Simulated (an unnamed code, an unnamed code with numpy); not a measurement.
## Al3InAs4 (ordered alloy, x = 0.25, cubic ordering, run in its primitive cell, cell built by hand): Seebeck coefficient, 600 K against p-type doping, fitted and tested on a withheld row

The structure was built from a prototype and need not be the compound's stable phase.

System: Al3InAs4 (ordered alloy, x = 0.25, cubic ordering, run in its primitive cell, cell built by hand), 1 In, 3 Al and 4 As in the cell, space group P-43m. Cell as run: a = 5.778, b = 5.778, c = 5.778 Å, angles 90.0, 90.0, 90.0°, 8 atoms.

Method: DFT r2SCAN, scalar-relativistic, plane waves, PAW; PAW set soft_1 (unnamed code). Settings shared by all rows: cutoff 500 eV. The valence top is 3-fold degenerate, so holes have several branches whose masses depend on direction. Spin–orbit coupling, left out here, would split a branch off, which lowers the hole density of states and the p-type Seebeck coefficient. Semilocal functionals usually give gaps that are too small, and light masses that are too light along with them. Spin–orbit coupling is left out, which can shift and split bands of the heavier elements.

Boltzmann transport in rigid bands with a constant relaxation time, without phonon drag. Mean of the diagonal.

The table, with one value held back:

| p-type doping (cm⁻³) | Seebeck coefficient, 600 K (μV/K) |
| --- | --- |
| 1.000e17 | 880.4 |
| 1.000e18 | ? |
| 3.000e18 | 587.4 |
| 1.000e19 | 484.0 |
| 3.000e19 | 390.2 |
| 1.000e20 | 289.7 |
| 3.000e20 | 204.6 |
| 1.000e21 | 126.4 |

Fit the rows given and predict the Seebeck coefficient, 600 K at p-type doping = 1.000e18 cm⁻³.

**Law.** For a non-degenerate semiconductor the Seebeck coefficient moves by (k/e) ln 10 = 198 μV/K for each decade of carriers, a straight line in log10 n. Only rows with |S| over 200 μV/K (a picked bound, near the onset of degeneracy) and past any maximum of |S| are used. In symbols, S = c0 + c1 log10 n, with Seebeck coefficient, 600 K in μV/K.

**Fit.** Least squares on 6 rows: the means are 19.0718 for log10 n and 472.717 for the value; the sums about the means are Sxx = 7.65163 and Sxy = -1493.73. So c1 = Sxy/Sxx = -195.218 and c0 = 472.717 − c1 × 19.0718 = 4195.87.

| p-type doping (cm⁻³) | log10 n | computed | fit | computed − fit |
| --- | --- | --- | --- | --- |
| 1.000e17 | 17 | 880.4 | 877.16 | 3.24 |
| 3.000e18 | 18.477 | 587.4 | 588.83 | -1.43 |
| 1.000e19 | 19 | 484.0 | 486.73 | -2.73 |
| 3.000e19 | 19.477 | 390.2 | 393.61 | -3.41 |
| 1.000e20 | 20 | 289.7 | 291.51 | -1.81 |
| 3.000e20 | 20.477 | 204.6 | 198.39 | 6.21 |

The slope is -195 μV/K a decade, 98 % of the non-degenerate 198.

**Prediction.** At p-type doping = 1.000e18 cm⁻³, log10 n = 18, so the law predicts 681.95 μV/K. The computed value is 682.0 μV/K, within one unit of its last digit of the prediction. The row lies between fitted rows, so this is an interpolation. The miss is of the size of the rounding of the printed values.

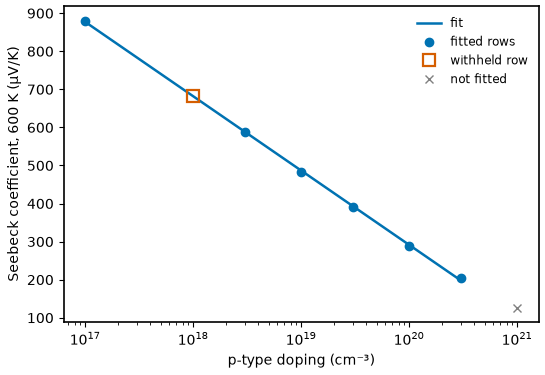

The rows, the fitted law and the withheld row.

Measured cost of this study's runs, whether or not they are used above (unnamed code, r2SCAN, Al3InAs4, 8 atoms, k-mesh 4×4×4, cutoff 500 eV), all on 4 threads of Intel Xeon at 2.50GHz (Skylake/Cascade Lake), shared host:

| run | dense mesh | runs | wall time |
| --- | --- | --- | --- |
| SCF | – | 1 | 10 s |
| cell relaxation | – | 3 | 21 to 48 s each |
| SCF, dense-mesh levels and bands, from a saved state | 8×8×8 | 1 | 36 s |
| SCF and states at listed k-points, from a saved state | – | 1 | 2.1 min |

Each time is that of one step. Some steps read the files of earlier runs, which need not all be listed here.

[Hosts, paths, dates, database ids (printed as entryN), source tags and the programs' standing remarks are cut or masked in the printed files.]
